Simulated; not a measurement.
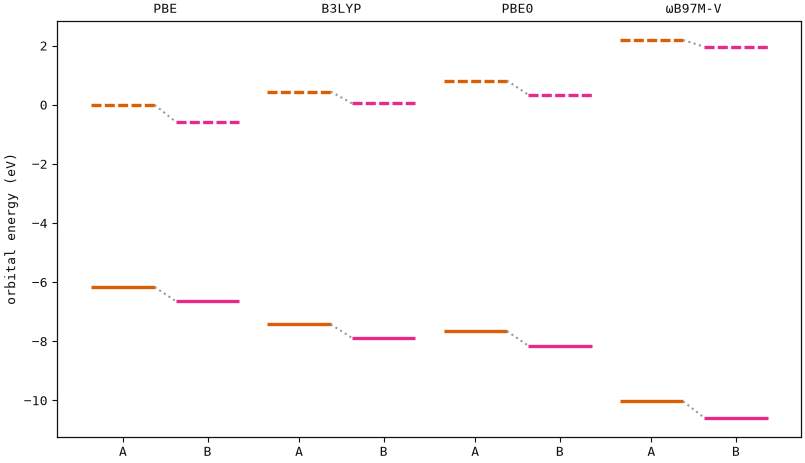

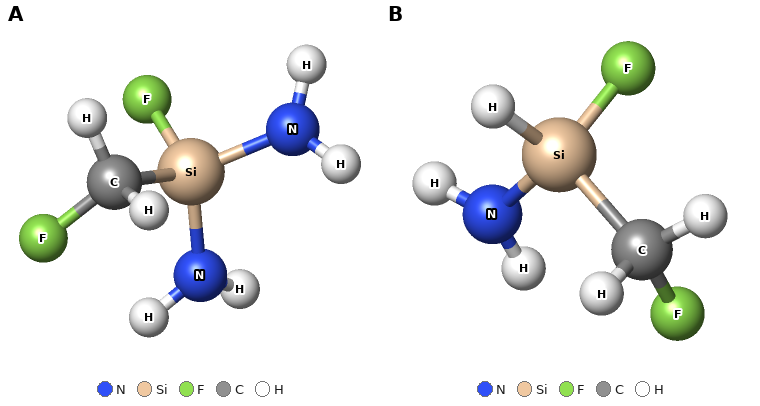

One change: A, CH₆F₂N₂Si (SMILES N[Si](N)(F)CF), becomes B, CH₅F₂NSi (SMILES N[Si@H](F)CF). NH₂ on Si is replaced by H. HOMO (solid) and LUMO (dashed) computed in def2-TZVPP at PBE0-D4/def2-TZVP geometries, both minima by their frequencies, gas phase. Empty levels above zero depend strongly on the basis.

Question: What does the change do to HOMO and LUMO?

Answer: PBE: the HOMO falls by 0.47 eV, the LUMO falls by 0.57 eV, and the separation goes from 6.16 to 6.07 eV. B3LYP: the HOMO falls by 0.46 eV, the LUMO falls by 0.40 eV, and the separation goes from 7.88 to 7.94 eV. PBE0: the HOMO falls by 0.49 eV, the LUMO falls by 0.47 eV, and the separation goes from 8.47 to 8.49 eV. ωB97M-V: the HOMO falls by 0.56 eV, the LUMO falls by 0.23 eV, and the separation goes from 12.22 to 12.55 eV.

Question: Do the functionals agree on the effect?

Answer: They agree on the direction for both levels; the HOMO shift lies between −0.56 and −0.46 eV and the LUMO shift between −0.57 and −0.23 eV, while the separations themselves differ by up to 6.5 eV between functionals.

Note: one conformer of each flexible molecule.
